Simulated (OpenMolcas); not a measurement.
# One shape, several levels: doublet SiH2S+

Wanted: a comparison of 6 runs (ROHF/STO-3G, UB3LYP/STO-3G, UM06-2X/STO-3G, UPBE/STO-3G, USVWN5/STO-3G, ROMP2/STO-3G) of doublet SiH2S+. 

The calculation is run with OpenMolcas 26.06.

**1. Starting point**

SiH2S+: 4 atoms, total charge +1, spin state doublet. SMILES of the parent species: `[SiH]S`. The coordinates come from a PBE0-D4/def2-TZVP relaxation. That shape belongs to the parent species and isn't relaxed for this state.

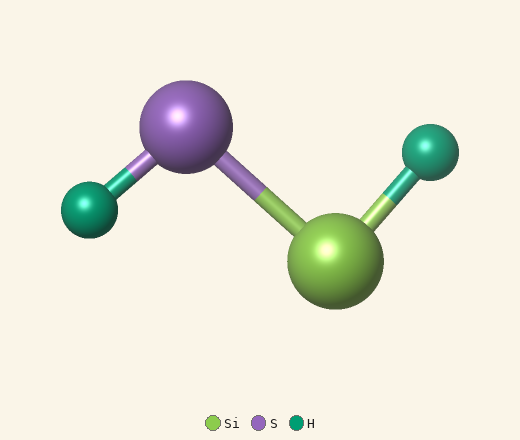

The structure, seen from a chosen angle (silicon green, sulfur purple, hydrogen teal).

**2. A single-point energy at ROHF/STO-3G (run 1)**

The input, step1.input:

```
&GATEWAY
 BasLib = $CurrDir
 Coord
 4
 bohr
 Si    -0.49662003    -2.03032175     0.30443488
 S      0.35999283     1.81186941    -0.39041742
 H      1.92279633    -2.25028587     1.85457722
 H     -1.68128933     2.35459875    -1.80695612
 Basis = STO-3G
 Group = NoSym

&SEWARD

&SCF
 UHF
 Charge = 1
 Spin = 2
 Scramble = 0.25
 PrOrbitals = 1 1

&RASSCF
 FileOrb = $Project.UnaOrb
 Spin = 2
 Nactel = 1 0 0
 Inactive = 15
 Ras2 = 1
 OutOrbitals = Canonical
 OrbListing = Nothing
```

The basis set STO-3G is read from a file made from the Basis Set Exchange's data (not shown).

Launch:

```console
export MOLCAS_MEM=1860
pymolcas step1.input > step1.log
```

Log:

```text
--- Start Module: gateway ---
[...]
--- Stop Module: gateway /rc=_RC_ALL_IS_WELL_ ---
[...]
      Basis functions           20
[...]
--- Start Module: scf ---
[...]
       Convergence after  25 Iterations
[...]
::    Total SCF energy                               -679.6880923787
[...]
      Total spin, S                                     0.5102019853
[...]
--- Stop Module: scf /rc=_RC_ALL_IS_WELL_ ---
--- Start Module: rasscf ---
[...]
      Number of active orbitals                  1
[...]
      Spin quantum number                      0.5
[...]
      Active orbitals                            1
[...]
      Number of CSFs                             1
[...]
      Number of root(s) required                 1
[...]
      Convergence after 15 iterations
[...]
      printout of CI-coefficients larger than  0.05 for root  1
      energy=    -679.684964
      conf/sym  1     Coeff  Weight
             1  u   1.00000 1.00000
      Natural orbitals and occupation numbers for root  1
      sym 1:   1.000000
      ************************************************************************************************************************
      *                                                    Final results                                                     *
[...]
::    RASSCF root number  1 Total energy:   -679.68496446
[...]
      Total electronic charge=   31.000000
      Total            charge=    1.000000
[...]
      Dipole Moment (debye):
      Origin of the operator (angstrom)=   -0.0183    0.0105   -0.0335
                   X= -1.9320E+00               Y= -3.5281E+00               Z= -6.0847E-02           Total=  4.0229E+00
      Center of Charge (angstrom)
[...]
--- Stop Module: rasscf /rc=_RC_ALL_IS_WELL_ ---
[...]
```

Wall time 2.8 s (1 thread of Arm Neoverse V1, shared host); peak memory 0.37 GiB.

**3. The energy at UB3LYP/STO-3G (run 2)**

The input, calc.inp:

```
>>> EXPORT MOLCAS_PRINT=2

&GATEWAY
 BasLib
 $CurrDir
 Coord
 4
 bohr
 Si    -0.49662003    -2.03032175     0.30443488
 S      0.35999283     1.81186941    -0.39041742
 H      1.92279633    -2.25028587     1.85457722
 H     -1.68128933     2.35459875    -1.80695612
 Basis
 STO-3G
 Group
 NoSym

&SEWARD
 GridInput
 Grid=UltraFine
 End of Grid

&SCF
 UHF
 Charge
 1
 Spin
 2
 KSDFT
 B3LYP
 Thresholds
 1e-10 1e-07 1e-07 1e-05
 PrOrbitals
 1 1
```

The basis set STO-3G is read from a file made from the Basis Set Exchange's data (not shown).

Launch:

```console
export MOLCAS_MEM=1860
pymolcas calc.inp > calc.log
```

Log:

```text
--- Start Module: gateway ---
[...]
--- Stop Module: gateway /rc=_RC_ALL_IS_WELL_ ---
--- Start Module: seward ---
[...]
      Basis functions           20
--- Stop Module: seward /rc=_RC_ALL_IS_WELL_ ---
--- Start Module: scf ---
[...]
       Convergence after  19 Iterations
[...]
::    Total KS-DFT energy                            -680.8321364702
[...]
      Total spin, S                                     0.5027243158
[...]
      Total electronic charge=   31.000000
      Total            charge=    1.000000
[...]
      Dipole Moment (debye):
      Origin of the operator (angstrom)=   -0.0183    0.0105   -0.0335
                   X= -1.5359E+00               Y= -2.2716E+00               Z= -2.1593E-01           Total=  2.7506E+00
      Center of Charge (angstrom)
[...]
--- Stop Module: scf /rc=_RC_ALL_IS_WELL_ ---
[...]
```

It took 7.8 s on 1 thread of Arm Neoverse V1, shared host; peak memory 0.37 GiB.

Runs 3 to 4 aren't shown in full; the table further down has their settings and results.

**4. A single-point energy at USVWN5/STO-3G (run 5)**

The input, calc.inp:

```
&gateway
 baslib = $CurrDir
 coord
 4
 bohr
 Si    -0.49662003    -2.03032175     0.30443488
 S      0.35999283     1.81186941    -0.39041742
 H      1.92279633    -2.25028587     1.85457722
 H     -1.68128933     2.35459875    -1.80695612
 basis = STO-3G
 group = NoSym

&seward
 gridinput
 Grid=UltraFine
 End of Grid

&scf
 uhf
 charge = 1
 spin = 2
 ksdft = SVWN5
 thresholds = 1e-10 1e-07 1e-07 1e-05
 prorbitals = 1 1
```

The basis set STO-3G is read from a file made from the Basis Set Exchange's data (not shown).

Launch:

```console
export MOLCAS_MEM=1860
pymolcas calc.inp > calc.log
```

Log:

```text
--- Start Module: gateway ---
[...]
--- Stop Module: gateway /rc=_RC_ALL_IS_WELL_ ---
--- Start Module: seward ---
[...]
      Basis functions           20
--- Stop Module: seward /rc=_RC_ALL_IS_WELL_ ---
--- Start Module: scf ---
[...]
       Convergence after  19 Iterations
[...]
::    Total KS-DFT energy                            -678.2282857597
[...]
      Total spin, S                                     0.5018908810
[...]
      Total electronic charge=   31.000000
      Total            charge=    1.000000
[...]
      Dipole Moment (debye):
      Origin of the operator (angstrom)=   -0.0183    0.0105   -0.0335
                   X= -1.4073E+00               Y= -1.8991E+00               Z= -2.5528E-01           Total=  2.3775E+00
      Center of Charge (angstrom)
[...]
--- Stop Module: scf /rc=_RC_ALL_IS_WELL_ ---
[...]
```

Wall time 5.4 s (1 thread of Arm Neoverse V1, shared host); peak memory 0.37 GiB.

**5. The energy at ROMP2/STO-3G (run 6)**

The input, calc.input:

```
* H2SSi ROMP2

&GATEWAY
 BASLIB = $CurrDir
 COORD
 4
 bohr
 Si    -0.49662003    -2.03032175     0.30443488
 S      0.35999283     1.81186941    -0.39041742
 H      1.92279633    -2.25028587     1.85457722
 H     -1.68128933     2.35459875    -1.80695612
 BASIS = STO-3G
 GROUP = NoSym

&SEWARD

&SCF
 UHF
 CHARGE = 1
 SPIN = 2
 THRESHOLDS = 1e-10 1e-07 1e-07 1e-05
 PRORBITALS = 1 1

&RASSCF
 FILEORB = $Project.UnaOrb
 SPIN = 2
 NACTEL = 1 0 0
 INACTIVE = 15
 RAS2 = 1
 OUTORBITALS = Canonical
 ORBLISTING = Nothing

&CASPT2
 IPEA = 0.0
 FROZEN = 10
```

The basis set STO-3G is read from a file made from the Basis Set Exchange's data (not shown).

Launch:

```console
export MOLCAS_MEM=1860
pymolcas calc.input > calc.log
```

Log:

```text
--- Start Module: gateway ---
[...]
--- Stop Module: gateway /rc=_RC_ALL_IS_WELL_ ---
[...]
      Basis functions           20
[...]
       Convergence after  27 Iterations
[...]
::    Total SCF energy                               -679.6880923787
[...]
      Total spin, S                                     0.5102019395
[...]
--- Start Module: rasscf ---
[...]
      Number of active orbitals                  1
[...]
      Spin quantum number                      0.5
[...]
      Active orbitals                            1
[...]
      Number of CSFs                             1
[...]
      Number of root(s) required                 1
[...]
      Convergence after 15 iterations
[...]
      printout of CI-coefficients larger than  0.05 for root  1
      energy=    -679.684964
      conf/sym  1     Coeff  Weight
             1  u   1.00000 1.00000
      Natural orbitals and occupation numbers for root  1
      sym 1:   1.000000
      ************************************************************************************************************************
      *                                                    Final results                                                     *
[...]
::    RASSCF root number  1 Total energy:   -679.68496446
[...]
      Total electronic charge=   31.000000
      Total            charge=    1.000000
[...]
      Dipole Moment (debye):
      Origin of the operator (angstrom)=   -0.0183    0.0105   -0.0335
                   X= -1.9320E+00               Y= -3.5281E+00               Z= -6.0848E-02           Total=  4.0229E+00
      Center of Charge (angstrom)
[...]
--- Stop Module: rasscf /rc=_RC_ALL_IS_WELL_ ---
--- Start Module: caspt2 ---
[...]
      E2 (Variational):          -0.0718454482
      Total energy:            -679.7568099110
[...]
      Reference weight:           0.94789
[...]
::    CASPT2 Root  1     Total energy:   -679.75680991
[...]
```

It took 2.9 s on 1 thread of Arm Neoverse V1, shared host; peak memory 0.37 GiB.

**6. The series**

| run | level | scramble | integration grid | SCF convergence threshold | energy (Eh) | wall time |
| --- | --- | --- | --- | --- | --- | --- |
| 1 | ROHF/STO-3G | 0.25 | – | – | -679.684964 | 2.8 s |
| 2 | UB3LYP/STO-3G | – | UltraFine | 1e-10 | -680.832136 | 7.8 s |
| 3 | UM06-2X/STO-3G | – | UltraFine | 1e-10 | -680.845411 | 9.3 s |
| 4 | UPBE/STO-3G | – | UltraFine | 1e-10 | -680.486729 | 6.6 s |
| 5 | USVWN5/STO-3G | – | UltraFine | 1e-10 | -678.228286 | 5.4 s |
| 6 | ROMP2/STO-3G | – | – | 1e-10 | -679.756810 | 2.9 s |

**7. What came out**

```
           quantity          value
run 6: total energy  -679.75681 Eh
```

In words: Totals of different functionals can't be ranked against each other. In runs 1, 2, 3, 4, 5, 6 the basis is minimal, so dipoles, gaps and forces are rough. All runs together took 35 s, the longest 9.3 s.
